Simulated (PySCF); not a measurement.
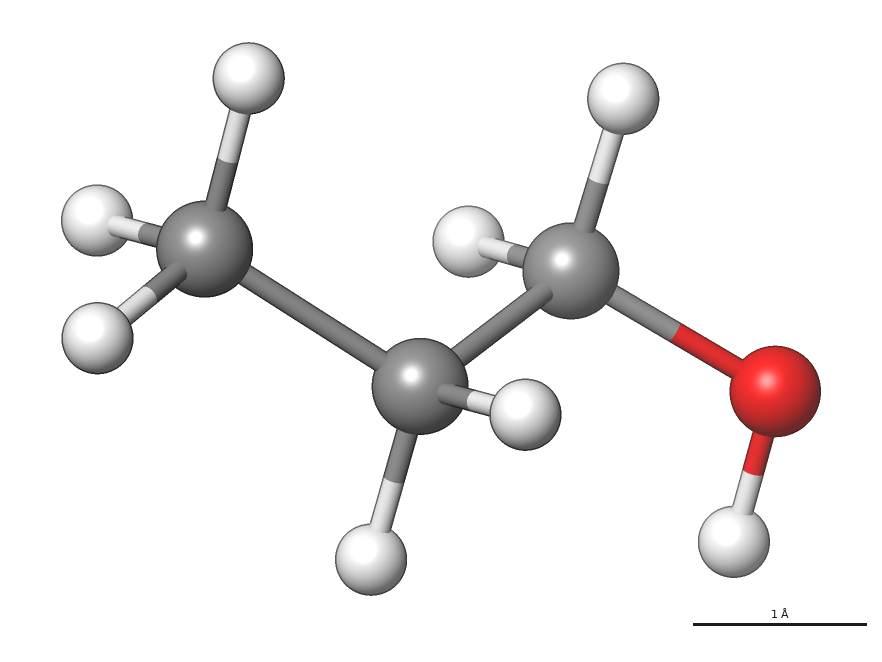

Colours: carbon grey, oxygen red, hydrogen white.

Computed geometry: PBE0-D3(BJ)/def2-SVP optimisation. No frequency run is at hand to confirm it as a minimum.

**Which formula does it have?**

C₃H₈O, 12 atoms: 3 carbon, 8 hydrogen and 1 oxygen.

**Name functional groups in it.**

Among them: alcohol.

The PBE0-D3(BJ)/def2-SVP geometry optimisation behind this (12 atoms in its input) took 18 s (wall time) on one thread (processor not recorded).
